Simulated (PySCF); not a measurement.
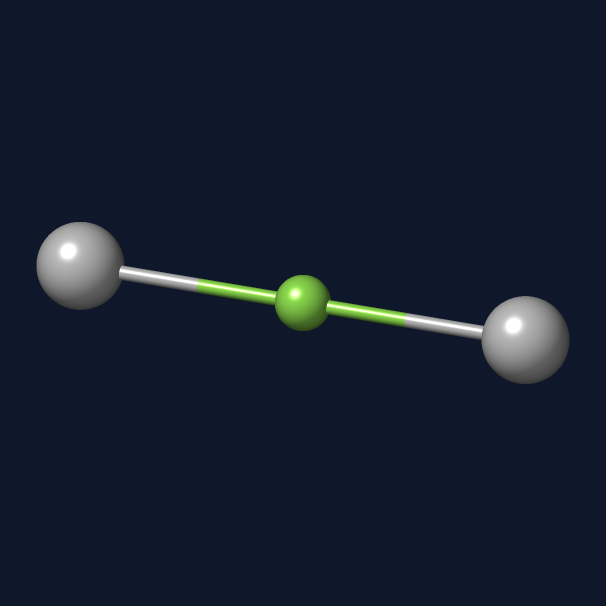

Rendered structure (ball-and-stick style). Every bond is drawn as one stick, whatever its order. Colours: fluorine green, silver light grey.

State: charge +1, singlet. The geometry was computed by an optimisation with PBE0/def2-TZVP with core potentials.

Which formula does it have?

Ag₂F⁺, 3 atoms: 2 silver and 1 fluorine.

How many bonds of each kind are drawn?

2 Ag–F. Sticks follow a distance rule.

What is the point group of this geometry?

D∞h.

The parts below concern this one geometry. Atoms keep their numbers from picture to picture.

**Shape**

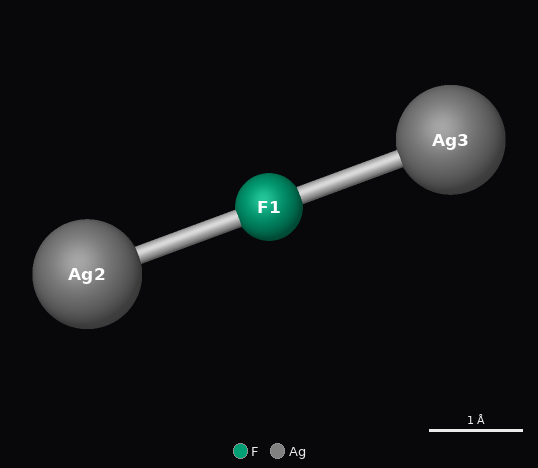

Numbered structure.

List the bonds and their lengths.

```json
{"bond": "F1–Ag2", "length (Å)": "2.106"}
{"bond": "F1–Ag3", "length (Å)": "2.106"}
```

**Vibrations**

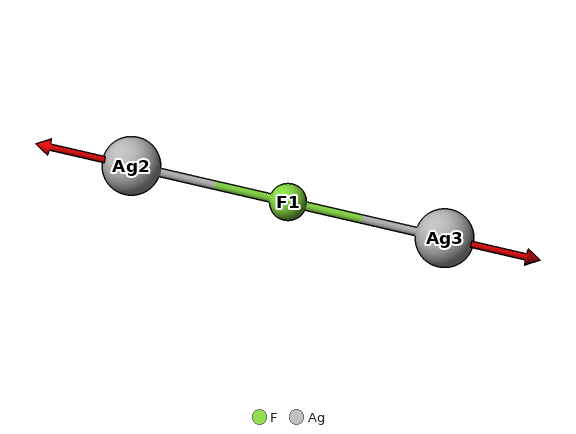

The arrows show one normal mode. Harmonic vibrations computed with RKS-based PBE0, F def2-TZVP, Ag def2-TZVP with ECP28; scalar-relativistic core potentials; density fitting (PySCF 2.14.0) at a stationary point of the same level.

What kind of motion is it?

Mostly in-phase stretching of 2 Ag–F bonds.

Estimate its harmonic wavenumber.

154 cm⁻¹, symmetry σg+ in D∞h, infrared intensity 0.0 km/mol; it is mode 3 of 4 counted from the lowest.

**Thermal motion**

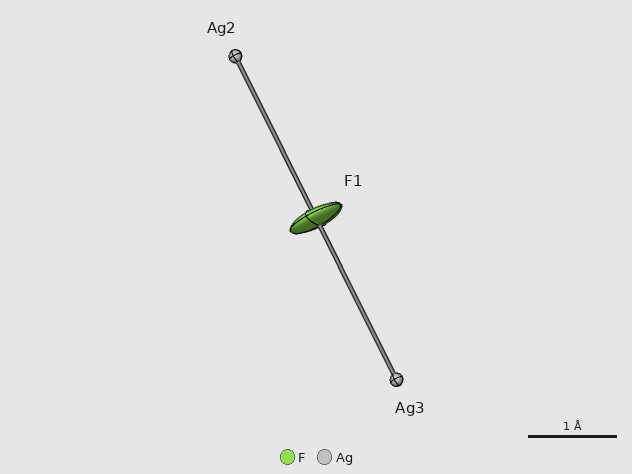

Displacement ellipsoids at the 50 % level, enlarged 1.5 times, from the internal vibrations of the free molecule (harmonic, no overall translation or rotation; no half-axis is drawn under 0.075 Å). Vibrations computed with RKS-based PBE0, F def2-TZVP, Ag def2-TZVP with ECP28; scalar-relativistic core potentials; density fitting (PySCF 2.14.0). Temperature: 100 K.

List U_eq and the three principal root-mean-square amplitudes for each kind of atom.

```json
{"atom": "F1", "U_eq (Å²)": "0.0138", "rms amplitudes (Å)": "0.041, 0.141, 0.141"}
{"atom": "Ag2, Ag3", "U_eq (Å²)": "0.00032", "rms amplitudes (Å)": "0.013, 0.013, 0.025"}
```

**Charges**

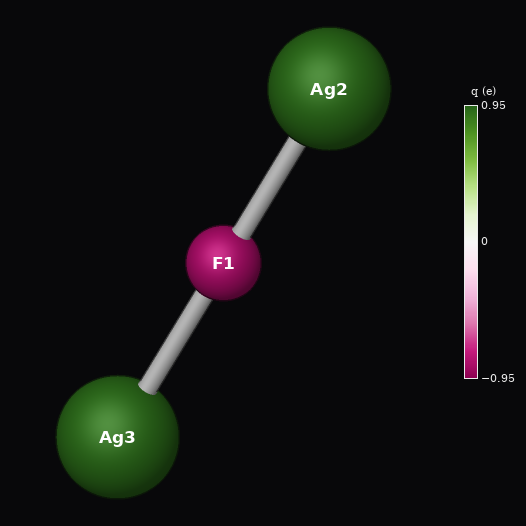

Atoms are coloured by their atomic polar tensor charges. Level of theory: RKS-based PBE0, F def2-TZVP, Ag def2-TZVP with ECP28; scalar-relativistic core potentials; density fitting (PySCF 2.14.0).

List the atomic polar tensor charges.

```
atom  value (e)
  F1      −0.85
 Ag2       0.93
 Ag3       0.93
```

The search tried a few shapes and spins; others may lie lower.

Run time: the PySCF run behind this (3 atoms in its input) took 13 s (wall time) on 4 threads (processor not recorded).
